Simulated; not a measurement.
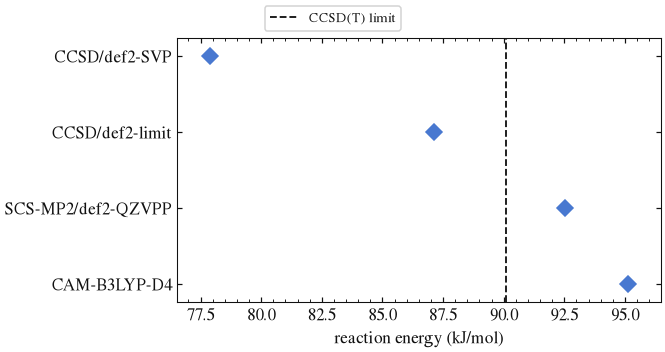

Electronic reaction energy of CH₄BrClOSi (C[Si](O)(Cl)Br) + H₂ ([H][H]) → CH₄BrClSi (C[SiH](Cl)Br) + H₂O (O) (SMILES in brackets) at several levels (functionals in def2-TZVPP unless a basis is named), isolated molecules at PBE0-D4 triple-zeta geometries, minima by their frequencies, no zero-point or thermal terms. The line is frozen-core CCSD(T) at the basis limit (MP2 extrapolated from triple and quadruple zeta, plus CCSD(T) less MP2 in a smaller set). The distance of CCSD/def2-SVP and SCS-MP2/def2-QZVPP to the limit includes basis error.

> Which level comes closest to the line (CCSD(T) limit), and which misses most?

Closest SCS-MP2/def2-QZVPP (92.5 kJ/mol), against 90.1 kJ/mol; farthest CCSD/def2-SVP (77.9 kJ/mol).

> Give the values.

| level | kJ/mol | less CCSD(T) limit |
| --- | --- | --- |
| CCSD/def2-SVP | 77.9 | −12.2 |
| CCSD/def2-limit | 87.1 | −3.0 |
| SCS-MP2/def2-QZVPP | 92.5 | 2.4 |
| CAM-B3LYP-D4 | 95.1 | 5.0 |
| CCSD(T) limit | 90.1 | 0.0 |

Note: no scalar relativity up to krypton; outer-core shells are correlated without core-valence functions, which makes the correlated values less sure.
